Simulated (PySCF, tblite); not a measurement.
# C5H11F: bond homolysis, part 3 of 4

tblite 0.8.0 and PySCF 2.14.0. Atoms count from 0.

### 16 Relaxing the molecule at PBE0-D3(BJ)/def2-SVP

This step treats C5H11 radical, labelled `[CH2]C(C)(C)C` (the label fixes atoms and charge, not where charge and spin sit).

The job: settings as JSON, then the geometry in Å.

```
{"job": {"xc": "PBE0", "basis": "def2-SVP", "d3": "d3bj", "grid": 1, "kind": "geom"}, "charge": 0, "multiplicity": 2}
C     -0.502230     0.472217    -1.456155
C     -0.021711     0.039263    -0.049962
C     -0.976629    -1.037633     0.480176
C      1.394819    -0.534991    -0.173429
C     -0.023771     1.213997     0.847313
H     -0.510703    -0.384055    -2.126867
H      0.160967     1.230221    -1.865082
H     -1.506836     0.883879    -1.401801
H     -0.650720    -1.381309     1.459362
H     -1.001762    -1.890253    -0.194963
H     -1.984917    -0.640892     0.572853
H      1.754248    -0.863414     0.799284
H      1.403316    -1.386116    -0.850872
H      2.079294     0.218158    -0.556803
H     -0.918285     1.504080     1.363284
H      0.830217     1.860585     0.901924
```

Log:

```text
step   0  E = -196.71783166  max force = 0.012827
step   1  E = -196.71988299  max force = 0.002207
step   2  E = -196.71991036  max force = 0.000206
step   3  E = -196.71991368  max force = 0.000192
optimisation converged
```

Wall time 32 s (1 thread of Arm Neoverse V1, shared host).

The steps of the relaxation:

| step | energy from step 0 (eV) | largest force component (eV/Å) |
| --- | --- | --- |
| 0 | 0.0000 | 0.6596 |
| 1 | -0.0558 | 0.1135 |
| 2 | -0.0566 | 0.0106 |
| 3 | -0.0567 | 0.0099 |

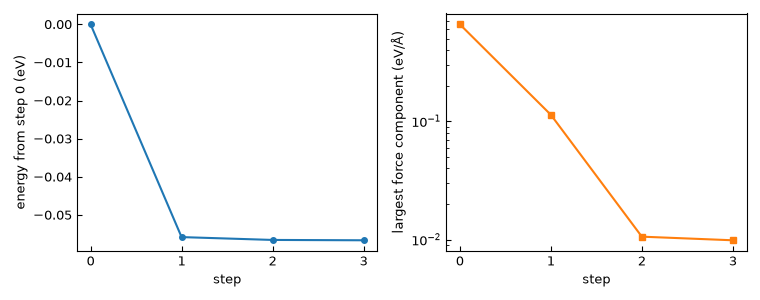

Energy and force, step by step.

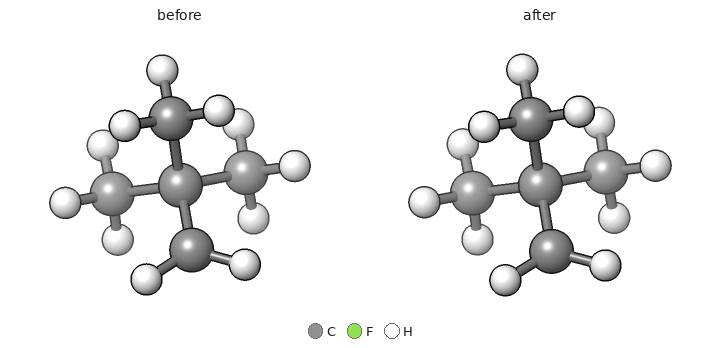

Before and after, at one scale.

Distances of close pairs at the start and the end, largest changes first:

| bond | before (Å) | after (Å) | change (Å) |
| --- | --- | --- | --- |
| C4–H15 | 1.073 | 1.094 | +0.021 |
| C4–H14 | 1.073 | 1.094 | +0.021 |
| C1–C4 | 1.478 | 1.498 | +0.019 |
| C0–H5 | 1.088 | 1.103 | +0.015 |
| C2–H10 | 1.087 | 1.102 | +0.014 |
| C3–H13 | 1.088 | 1.102 | +0.014 |
| C0–H7 | 1.087 | 1.101 | +0.014 |
| C0–H6 | 1.087 | 1.101 | +0.014 |

The final coordinates are the input of the step that follows.

| at the end point | value |
| --- | --- |
| point group (found at 0.08 Å tolerance) | Cs |
| rotational constants (GHz, main isotopes) | 4.671, 4.594, 4.493 |
| dipole moment (D) | 0.24 |
| ⟨S²⟩ | 0.755 |

### 17 Single point (C5H11 radical): M06-2X/def2-TZVP

Geometry: PBE0-D3(BJ)/def2-SVP.

The job: settings as JSON, then the geometry in Å.

```
{"job": {"kind": "sp", "xc": "M06-2X", "basis": "def2-TZVP", "grid": 3}, "charge": 0, "multiplicity": 2}
C     -0.506907     0.491239    -1.443363
C     -0.021847     0.031077    -0.054861
C     -0.968414    -1.052570     0.473079
C      1.395533    -0.537454    -0.181727
C     -0.019608     1.202376     0.878505
H     -0.522513    -0.356001    -2.149395
H      0.155716     1.266868    -1.857495
H     -1.524647     0.907839    -1.389863
H     -0.646561    -1.409116     1.463742
H     -0.995855    -1.917406    -0.208871
H     -1.995932    -0.667344     0.569688
H      1.771500    -0.882279     0.793939
H      1.415383    -1.392043    -0.876682
H      2.094544     0.223279    -0.564092
H     -0.941314     1.512933     1.379028
H      0.835302     1.883852     0.912462
```

Log:

```text
coarse grid: 53096 points
cycle   1  E = -197.0275245102  dE =  3.947e-01  |g| = 2.187e-01  |ddm| = 1.881e+00
cycle   2  E = -197.0448945149  dE = -1.737e-02  |g| = 1.530e-01  |ddm| = 3.175e-01
cycle   3  E = -197.0568506856  dE = -1.196e-02  |g| = 3.264e-02  |ddm| = 1.462e-01
cycle   4  E = -197.0575317857  dE = -6.811e-04  |g| = 1.222e-02  |ddm| = 4.581e-02
cycle   5  E = -197.0576204257  dE = -8.864e-05  |g| = 4.149e-03  |ddm| = 1.136e-02
cycle   6  E = -197.0576400987  dE = -1.967e-05  |g| = 9.689e-04  |ddm| = 8.194e-03
cycle   7  E = -197.0576410694  dE = -9.706e-07  |g| = 5.143e-04  |ddm| = 2.281e-03
final grid: 178480 points
cycle   8  E = -197.0591164386  dE = -9.786e-06  |g| = 1.367e-03  |ddm| = 1.302e-02
cycle   9  E = -197.0591167242  dE = -2.856e-07  |g| = 1.240e-03  |ddm| = 2.209e-03
cycle  10  E = -197.0591174703  dE = -7.462e-07  |g| = 1.158e-04  |ddm| = 1.005e-03
cycle  11  E = -197.0591174843  dE = -1.396e-08  |g| = 5.858e-05  |ddm| = 4.173e-04
cycle  12  E = -197.0591174867  dE = -2.407e-09  |g| = 2.111e-05  |ddm| = 1.065e-04
converged SCF energy = -197.0591174867
```

Wall time 57 s (1 thread of Arm Neoverse V1, shared host).

### 18 Optimising the geometry with GFN2-xTB

This step treats C₅H₁₀F radical, labelled `CC(C)(C)[CH]F` (the label fixes atoms and charge, not where charge and spin sit).

The job: settings as JSON, then the geometry in Å.

```
{"job": {"kind": "relax", "xc": "GFN2-xTB", "basis": "xTB"}, "charge": 0, "multiplicity": 2}
C     -0.472700     0.530000    -1.367500
C     -0.014400     0.002000    -0.042100
C     -0.941700    -1.092200     0.497300
C      1.403300    -0.568900    -0.178700
C      0.017700     1.149500     0.980600
F      0.428700     0.735700     2.201800
H     -0.529200    -0.263000    -2.123300
H      0.195900     1.327200    -1.744100
H     -1.491100     0.960400    -1.282500
H     -0.649600    -1.450500     1.487300
H     -0.995400    -1.946400    -0.202600
H     -1.993400    -0.700400     0.591200
H      1.773900    -0.923000     0.832700
H      1.417000    -1.442800    -0.858000
H      2.100500     0.186500    -0.550500
H      0.703200     1.945600     0.641300
```

Log:

```text
step      E/eV     max force
  0    -556.60487    2.117
  1    -556.76348    1.342
  2    -556.81345    0.684
  3    -556.83832    0.374
  4    -556.85223    0.252
  5    -556.85733    0.224
  6    -556.86283    0.203
  7    -556.86713    0.154
  8    -556.87091    0.155
  9    -556.87505    0.165
 10    -556.87997    0.196
 11    -556.88466    0.167
 12    -556.88812    0.147
 13    -556.89059    0.142
 14    -556.89300    0.144
 15    -556.89551    0.139
 16    -556.89741    0.110
 17    -556.89845    0.071
 18    -556.89902    0.059
 19    -556.89940    0.051
 20    -556.89965    0.045
 21    -556.89981    0.036
 22    -556.89998    0.036
 23    -556.90020    0.048
 24    -556.90044    0.044
 25    -556.90067    0.040
 26    -556.90090    0.039
 27    -556.90112    0.039
 28    -556.90129    0.034
 29    -556.90139    0.021
 30    -556.90144    0.016
 31    -556.90148    0.018
 32    -556.90152    0.021
 33    -556.90155    0.011
 34    -556.90156    0.009
```

Step by step: (not every step is listed)

| step | energy from step 0 (eV) | largest force (eV/Å) |
| --- | --- | --- |
| 0 | 0.0000 | 2.1172 |
| 1 | -0.1586 | 1.3419 |
| 2 | -0.2086 | 0.6839 |
| 3 | -0.2334 | 0.3736 |
| 4 | -0.2474 | 0.2525 |
| 5 | -0.2525 | 0.2243 |
| 6 | -0.2580 | 0.2031 |
| 7 | -0.2623 | 0.1537 |
| 8 | -0.2660 | 0.1552 |
| 10 | -0.2751 | 0.1961 |
| 12 | -0.2832 | 0.1467 |
| 14 | -0.2881 | 0.1437 |
| 16 | -0.2925 | 0.1105 |
| 18 | -0.2941 | 0.0594 |
| 20 | -0.2948 | 0.0452 |
| 22 | -0.2951 | 0.0356 |
| 24 | -0.2956 | 0.0435 |
| 26 | -0.2960 | 0.0388 |
| 28 | -0.2964 | 0.0341 |
| 29 | -0.2965 | 0.0208 |
| 30 | -0.2966 | 0.0157 |
| 31 | -0.2966 | 0.0184 |
| 32 | -0.2966 | 0.0205 |
| 33 | -0.2967 | 0.0114 |
| 34 | -0.2967 | 0.0090 |

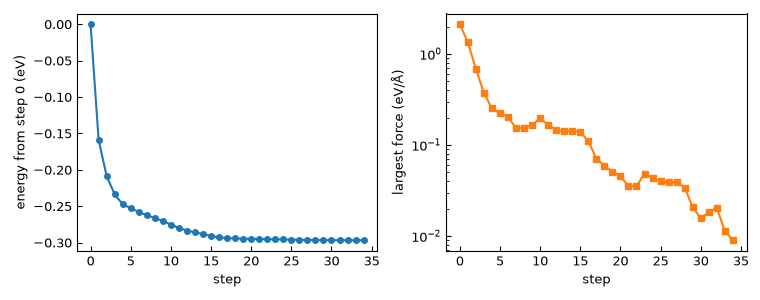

Energy and largest force along the relaxation.

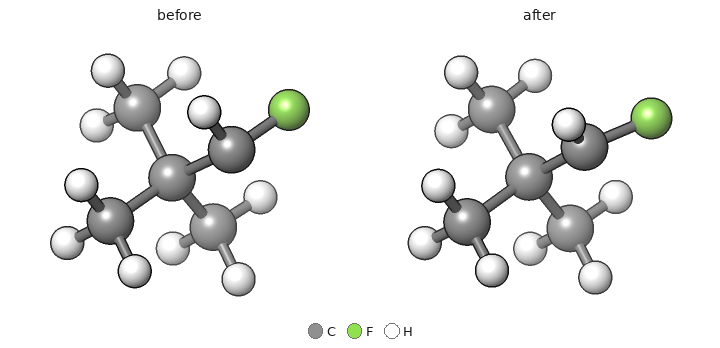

Before and after, at one scale.

Close pairs (by a distance rule), those that changed most:

| bond | before (Å) | after (Å) | change (Å) |
| --- | --- | --- | --- |
| C1–C4 | 1.537 | 1.483 | -0.055 |
| C3–H12 | 1.134 | 1.087 | -0.047 |
| C2–H11 | 1.126 | 1.088 | -0.039 |
| C0–C1 | 1.499 | 1.531 | +0.033 |
| C4–H15 | 1.104 | 1.076 | -0.028 |
| C0–H8 | 1.109 | 1.087 | -0.022 |
| C3–H13 | 1.107 | 1.088 | -0.019 |
| C0–H7 | 1.107 | 1.087 | -0.019 |

The end geometry stands in the next job.

### 19 Infrared spectrum with GFN2-xTB

The job: settings as JSON, then the geometry in Å.

```
{"job": {"kind": "ir", "xc": "GFN2-xTB", "basis": "xTB"}, "charge": 0, "multiplicity": 2}
C     -0.460432     0.541954    -1.362094
C      0.029258    -0.007964    -0.019503
C     -0.936256    -1.078535     0.505533
C      1.427096    -0.642995    -0.206921
C      0.118275     1.111244     0.949129
F      0.277354     0.817536     2.256272
H     -0.505596    -0.256118    -2.098741
H      0.213605     1.312271    -1.729277
H     -1.452674     0.973761    -1.258061
H     -0.608970    -1.439106     1.477715
H     -0.975590    -1.919138    -0.182709
H     -1.937198    -0.666406     0.610741
H      1.802469    -1.014355     0.743314
H      1.365099    -1.472220    -0.907863
H      2.128968     0.091124    -0.595366
H      0.467355     2.098710     0.700877
```

Log:

```text
mode    cm-1     km/mol
  1      56.5      3.01
  2     172.7      0.06
  3     209.3      2.49
  4     227.0      0.71
  5     238.5      0.30
  6     275.2      7.48
  7     330.8      1.83
  8     363.5      5.24
  9     397.9      1.02
 10     485.0      5.12
 11     539.6      7.59
 12     793.1      1.30
 13     933.4      3.68
 14     958.1      6.97
 15     963.7      0.35
 16     967.4      2.87
 17    1021.3      1.78
 18    1039.6      3.36
 19    1143.9     84.81
 20    1184.8     24.42
 21    1212.6     46.32
 22    1254.4      9.66
 23    1316.1     23.91
 24    1390.7      2.75
 25    1403.3      4.26
 26    1422.4      2.71
 27    1481.7      0.21
 28    1489.1      0.77
 29    1492.4      0.33
 30    1497.3      4.41
 31    1499.8      3.77
 32    1509.8      9.89
 33    3025.6     14.44
 34    3032.9      1.25
 35    3036.1     17.68
 36    3038.1     10.66
 37    3040.3     46.70
 38    3041.6     62.67
 39    3043.5     15.53
 40    3046.0     26.47
 41    3047.2     55.66
 42    3104.1     37.97
ZPE 357.241  H(298)-E 381.260  G(298)-E 273.263 kJ/mol  S 362.23 J/(mol K)
```

The strongest bands and the atoms that carry them (share of the mass-weighted mode):

| cm⁻¹ | km/mol | atoms |
| --- | --- | --- |
| 1144 | 84.8 | C4 33 %, H15 30 %, F5 29 % |
| 1185 | 24.4 | C1 38 % |
| 1213 | 46.3 | C1 35 %, H15 21 % |
| 3040 | 46.7 | H10 30 %, H7 30 %, H9 17 %, H14 11 % |
| 3042 | 62.7 | H8 50 %, H6 22 % |
| 3046 | 26.5 | H6 25 %, H9 21 %, H8 18 %, H10 16 % |
| 3047 | 55.7 | H9 39 %, H12 20 %, H6 19 % |
| 3104 | 38.0 | H15 92 % |

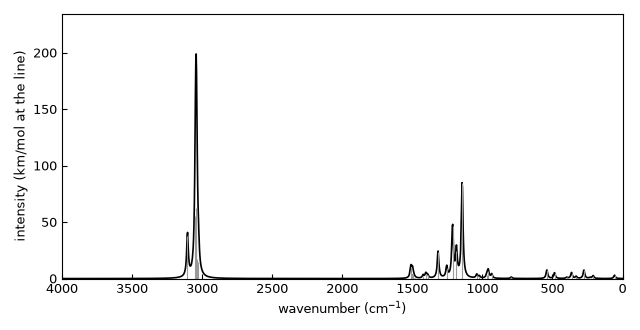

The infrared spectrum from these modes, unscaled. Lines are broadened to a width of 14 cm⁻¹ (Lorentzian).

### 20 Relaxing the molecule at PBE0-D3(BJ)/def2-SVP

This step treats C5H10F radical, labelled `CC(C)(C)[CH]F` (the label fixes atoms and charge, not where charge and spin sit).

The job, as its differences from that of step 19:

```diff
@@ -1,2 +1,2 @@
-{"job": {"kind": "ir", "xc": "GFN2-xTB", "basis": "xTB"}, "charge": 0, "multiplicity": 2}
+{"job": {"xc": "PBE0", "basis": "def2-SVP", "d3": "d3bj", "grid": 1, "kind": "geom"}, "charge": 0, "multiplicity": 2}
 C     -0.460432     0.541954    -1.362094
```

Log:

```text
step   0  E = -295.79093360  max force = 0.013338
step   1  E = -295.79036982  max force = 0.014281
step   2  E = -295.79160225  max force = 0.010736
step   3  E = -295.79301046  max force = 0.003011
step   4  E = -295.79309397  max force = 0.000978
step   5  E = -295.79311940  max force = 0.000584
step   6  E = -295.79312480  max force = 0.000214
optimisation converged
```

It took 75 s on 1 thread of Arm Neoverse V1, shared host.

Along the way: (the energy doesn't fall at every step)

| step | energy from step 0 (eV) | largest force component (eV/Å) |
| --- | --- | --- |
| 0 | 0.0000 | 0.6859 |
| 1 | 0.0153 | 0.7344 |
| 2 | -0.0182 | 0.5521 |
| 3 | -0.0565 | 0.1548 |
| 4 | -0.0588 | 0.0503 |
| 5 | -0.0595 | 0.0300 |
| 6 | -0.0596 | 0.0110 |

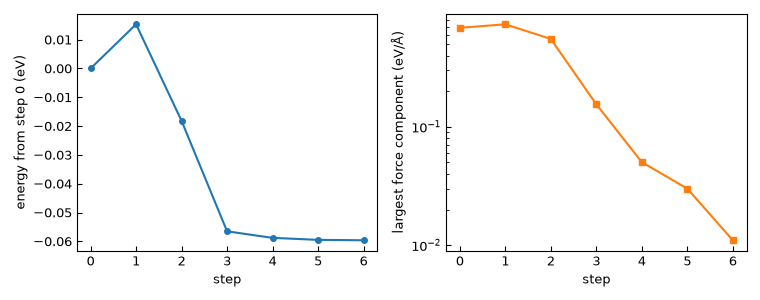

Energy and largest force along the relaxation.

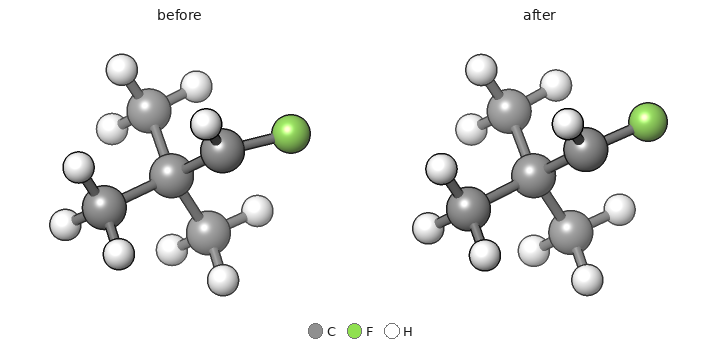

Before and after, at one scale.

Close pairs (by a distance rule), those that changed most:

| bond | before (Å) | after (Å) | change (Å) |
| --- | --- | --- | --- |
| C4–H15 | 1.076 | 1.097 | +0.021 |
| C3–H13 | 1.088 | 1.102 | +0.014 |
| C0–H7 | 1.087 | 1.102 | +0.014 |
| C2–H10 | 1.087 | 1.101 | +0.014 |
| C3–H14 | 1.087 | 1.101 | +0.014 |
| C0–H8 | 1.087 | 1.101 | +0.014 |
| C0–H6 | 1.087 | 1.101 | +0.014 |
| C2–H11 | 1.088 | 1.101 | +0.013 |

The next job starts from the end point, and lists it.

| at the end point | value |
| --- | --- |
| point group (found at 0.08 Å tolerance) | C1 |
| rotational constants (GHz, main isotopes) | 4.517, 2.622, 2.597 |
| dipole moment (D) | 1.38 |
| ⟨S²⟩ | 0.754 |

### 21 Single point (C5H10F radical, CC(C)(C)[CH]F): M06-2X/def2-TZVP

Geometry: PBE0-D3(BJ)/def2-SVP.

The job: settings as JSON, then the geometry in Å.

```
{"job": {"kind": "sp", "xc": "M06-2X", "basis": "def2-TZVP", "grid": 3}, "charge": 0, "multiplicity": 2}
C     -0.506586     0.569370    -1.326438
C      0.023268    -0.015579    -0.017605
C     -0.934523    -1.087246     0.516232
C      1.414154    -0.636545    -0.240044
C      0.132046     1.095109     0.976857
F      0.519687     0.741144     2.207444
H     -0.589154    -0.216499    -2.092732
H      0.165789     1.349260    -1.718315
H     -1.503134     1.016204    -1.187569
H     -0.588636    -1.471152     1.487153
H     -0.996574    -1.933814    -0.185206
H     -1.946741    -0.677393     0.653814
H      1.823340    -1.021932     0.705695
H      1.355399    -1.472414    -0.955611
H      2.121216     0.106400    -0.641188
H      0.463215     2.103071     0.697773
```

Log:

```text
coarse grid: 55920 points
cycle   1  E = -296.2612427025  dE =  6.593e-01  |g| = 3.415e-01  |ddm| = 2.107e+00
cycle   2  E = -296.2717159107  dE = -1.047e-02  |g| = 3.539e-01  |ddm| = 4.875e-01
cycle   3  E = -296.3126548531  dE = -4.094e-02  |g| = 4.698e-02  |ddm| = 2.255e-01
cycle   4  E = -296.3135058584  dE = -8.510e-04  |g| = 2.174e-02  |ddm| = 5.935e-02
cycle   5  E = -296.3137698743  dE = -2.640e-04  |g| = 6.749e-03  |ddm| = 3.398e-02
cycle   6  E = -296.3138101759  dE = -4.030e-05  |g| = 2.424e-03  |ddm| = 1.339e-02
cycle   7  E = -296.3138172321  dE = -7.056e-06  |g| = 1.024e-03  |ddm| = 7.672e-03
final grid: 182936 points
cycle   8  E = -296.3150507106  dE = -1.361e-05  |g| = 1.855e-03  |ddm| = 1.356e-02
cycle   9  E = -296.3150510514  dE = -3.408e-07  |g| = 1.770e-03  |ddm| = 2.854e-03
cycle  10  E = -296.3150524236  dE = -1.372e-06  |g| = 1.671e-04  |ddm| = 1.350e-03
cycle  11  E = -296.3150524564  dE = -3.276e-08  |g| = 5.252e-05  |ddm| = 4.615e-04
cycle  12  E = -296.3150524596  dE = -3.178e-09  |g| = 3.614e-05  |ddm| = 1.405e-04
converged SCF energy = -296.3150524596
```

Run time: 72 s. Hardware: 1 thread of Arm Neoverse V1, shared host; peak memory 1.2 GiB.

### 22 Geometry optimisation with GFN2-xTB

This step treats C4H9 radical, labelled `C[C](C)C` (the label fixes atoms and charge, not where charge and spin sit).

The job: settings as JSON, then the geometry in Å.

```
{"job": {"kind": "relax", "xc": "GFN2-xTB", "basis": "xTB"}, "charge": 0, "multiplicity": 2}
C     -0.472700     0.530000    -1.367500
C     -0.014400     0.002000    -0.042100
C     -0.941700    -1.092200     0.497300
C      1.403300    -0.568900    -0.178700
H     -0.532800    -0.272700    -2.100900
H      0.173400     1.316500    -1.757900
H     -1.499700     0.973000    -1.292200
H     -0.628800    -1.438800     1.487100
H     -0.979400    -1.949300    -0.197000
H     -1.994300    -0.696400     0.596600
H      1.778200    -0.929300     0.809300
H      1.401100    -1.447600    -0.849200
H      2.096800     0.172000    -0.534400
```

Log:

```text
step      E/eV     max force
  0    -355.52600    2.797
  1    -355.69310    1.544
  2    -355.74474    0.595
  3    -355.76231    0.294
  4    -355.77359    0.365
  5    -355.79500    0.510
  6    -355.83026    0.557
  7    -355.86832    0.513
  8    -355.89011    0.460
  9    -355.90790    0.319
 10    -355.91924    0.263
 11    -355.92584    0.255
 12    -355.93209    0.193
 13    -355.93613    0.149
 14    -355.93783    0.086
 15    -355.93826    0.040
 16    -355.93851    0.046
 17    -355.93875    0.035
 18    -355.93887    0.020
 19    -355.93890    0.008
```

Hardware: 1 thread of Arm Neoverse V1, shared host.

Along the way:

| step | energy from step 0 (eV) | largest force (eV/Å) |
| --- | --- | --- |
| 0 | 0.0000 | 2.7969 |
| 1 | -0.1671 | 1.5438 |
| 2 | -0.2187 | 0.5950 |
| 3 | -0.2363 | 0.2944 |
| 4 | -0.2476 | 0.3648 |
| 5 | -0.2690 | 0.5097 |
| 6 | -0.3043 | 0.5572 |
| 7 | -0.3423 | 0.5127 |
| 8 | -0.3641 | 0.4602 |
| 9 | -0.3819 | 0.3189 |
| 10 | -0.3932 | 0.2632 |
| 11 | -0.3998 | 0.2547 |
| 12 | -0.4061 | 0.1928 |
| 13 | -0.4101 | 0.1488 |
| 14 | -0.4118 | 0.0857 |
| 15 | -0.4123 | 0.0397 |
| 16 | -0.4125 | 0.0464 |
| 17 | -0.4128 | 0.0348 |
| 18 | -0.4129 | 0.0202 |
| 19 | -0.4129 | 0.0081 |

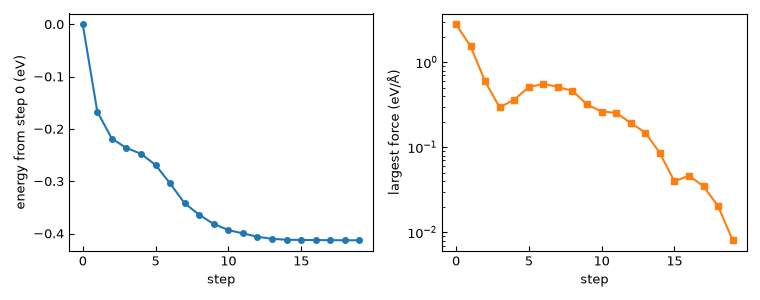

Energy and largest force along the relaxation.

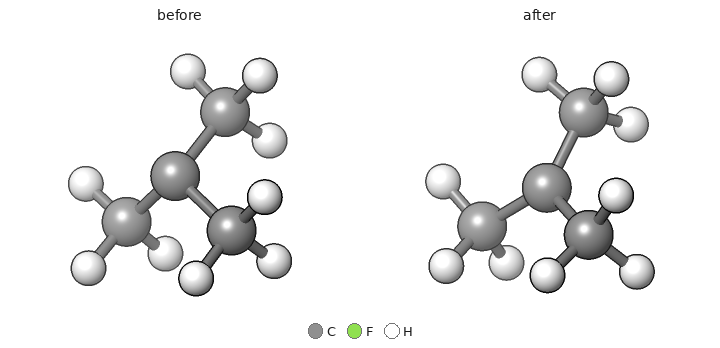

The geometry before (left) and after (right).

Distances of close pairs at the start and the end, largest changes first:

| bond | before (Å) | after (Å) | change (Å) |
| --- | --- | --- | --- |
| C1–C3 | 1.534 | 1.485 | -0.049 |
| C1–C2 | 1.532 | 1.485 | -0.047 |
| C2–H9 | 1.129 | 1.089 | -0.040 |
| C0–H6 | 1.121 | 1.090 | -0.031 |
| C3–H10 | 1.117 | 1.090 | -0.027 |
| C3–H12 | 1.075 | 1.089 | +0.014 |
| C0–C1 | 1.499 | 1.485 | -0.014 |
| C0–H4 | 1.089 | 1.099 | +0.010 |

The final coordinates are the input of the step that follows.

(Continued in part 4 of 4.)
